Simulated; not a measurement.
| atom | x (Å) | y (Å) | z (Å) |
| --- | --- | --- | --- |
| C | -1.8596 | 0.0383 | 0.3280 |
| Cl | 2.0925 | 0.8742 | -0.2211 |
| Ge | 1.0392 | -0.9225 | 0.4213 |
| N | -0.7020 | -0.2118 | 0.3232 |

Geometry: PBE0-D3(BJ)/def2-SVP.

Computed with an electronic-structure code, isolated molecule in a Gaussian basis; Kohn-Sham density functional theory, functional PBE0.

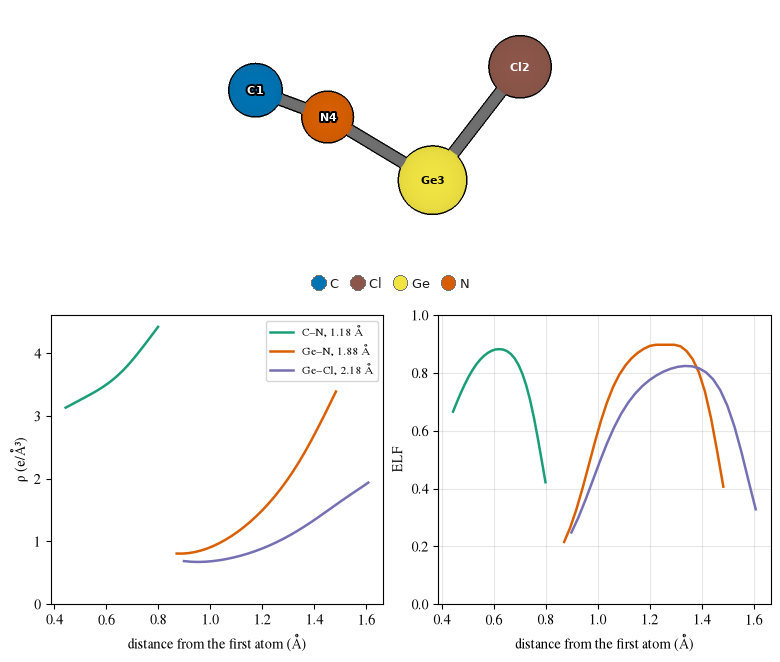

CClGeN. Electron density and electron localisation function along straight lines between neighbouring atoms. The curves leave out the atomic cores. The structure is drawn too.

> Compare the contacts.

C–N (1.18 Å): ρ is about 3.5 e/Å³ halfway; the ELF peaks at about 0.90 between the atoms (a short, multiple covalent bond).
Ge–N (1.88 Å): ρ at the midpoint is about 0.83 e/Å³; the ELF peaks at about 0.90 in the valence shell of N, 0.7 Å from its nucleus, and is about 0.40 at the midpoint.
Ge–Cl (2.18 Å): the density is about 0.74 e/Å³ at the midpoint; the ELF peaks at about 0.80 in the valence shell of Cl, 0.8 Å from its nucleus, and is about 0.65 at the midpoint.

Run time: the run behind this (4 atoms in its input) took 4.5 s of wall time on one thread of Intel Xeon 6975P-C (Granite Rapids). Command: `dft run input.yaml --threads 1 --pin off --max-ram 2610MiB --events-out events.jsonl --progress --plain --runs-dir runs`. The host was shared with other jobs. The program was a development build.
